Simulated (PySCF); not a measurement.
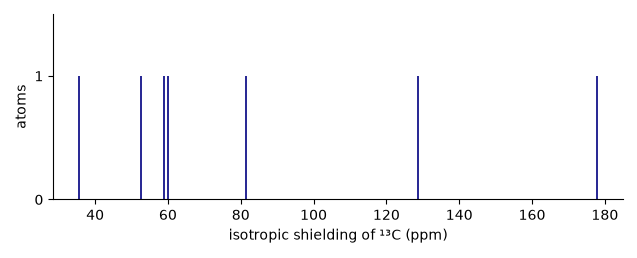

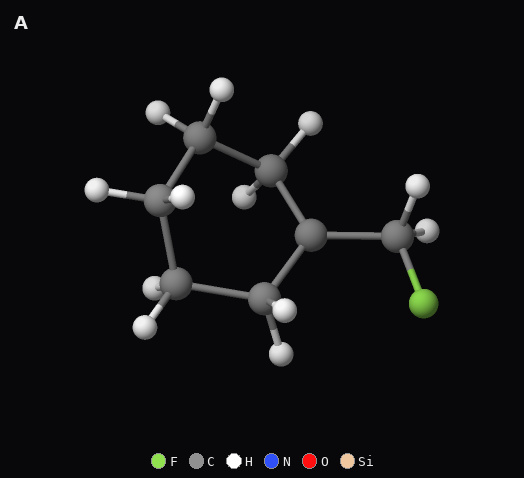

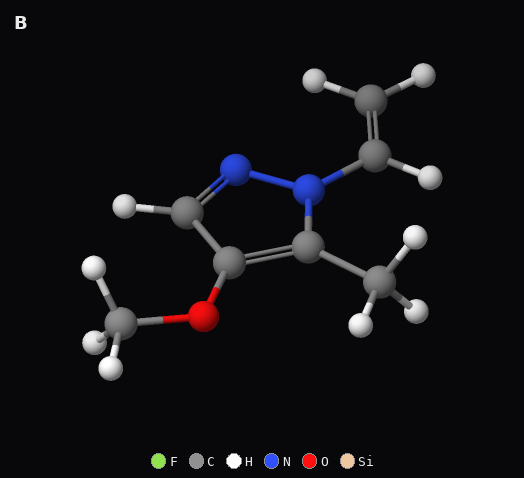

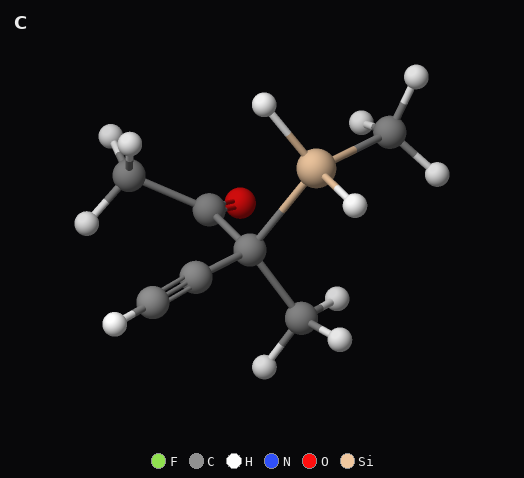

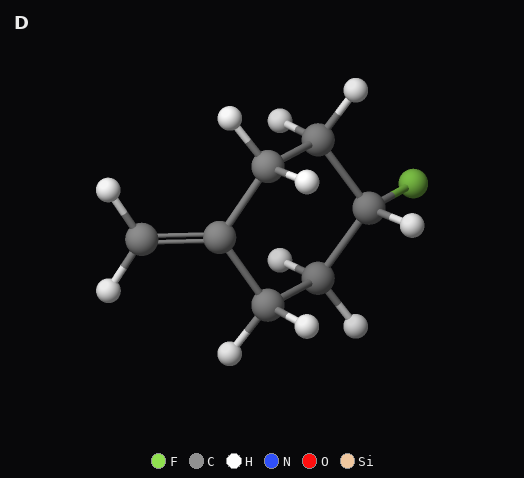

The sticks are computed shieldings of one of the molecules, for one fixed geometry (GFN2-xTB) with near-equal lines merged to their mean. Low shielding means a high chemical shift. Method: GIAO PBE0/pcSseg-1 NMR shielding, non-relativistic, gas phase (PySCF 2.14.0).

> Match the spectrum to a structure.

B, `C=Cn1ncc(OC)c1C`. Its 7 C atoms give lines at 35.6, 52.5, 58.9, 60.1, 81.4, 128.7, 177.8 ppm.

The geometry is semi-empirical. Around Si such bond lengths and angles can be off by a tenth of an ångström or more and by several degrees, and values that hang on the shape move with them.

Cost: 4 timed runs behind this (PBE0/pcSseg-1 NMR shielding; inputs of 19 to 21 atoms) took 31 to 94 s of wall time each, on one thread of Arm Neoverse N1 or Arm Neoverse V2. The hosts were shared with other jobs, which can slow a run.
